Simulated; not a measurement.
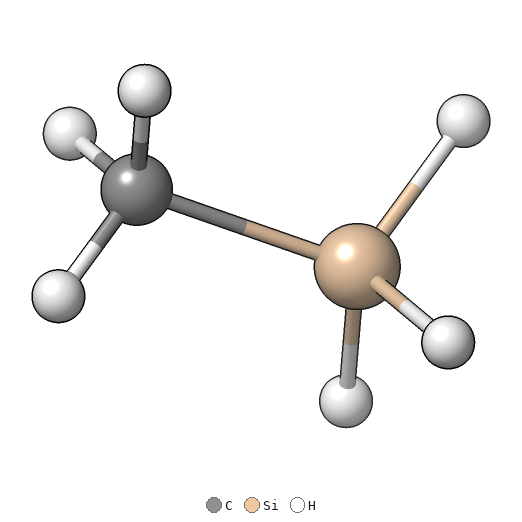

The computed structure is the end point of a PBE0-D4/def2-TZVP optimisation. No frequency run is at hand to confirm it as a minimum. Method: RHF-CCSD(T), frozen core/def2-TZVPPD.

What is the T1 diagnostic?

Answer. 0.010.

Timing: the CCSD(T)/def2-TZVPPD run behind this (8 atoms in its input) took 9 s (wall time) on 4 threads of Intel Xeon Platinum 8375C. The host was shared with other jobs. The program was a development build.
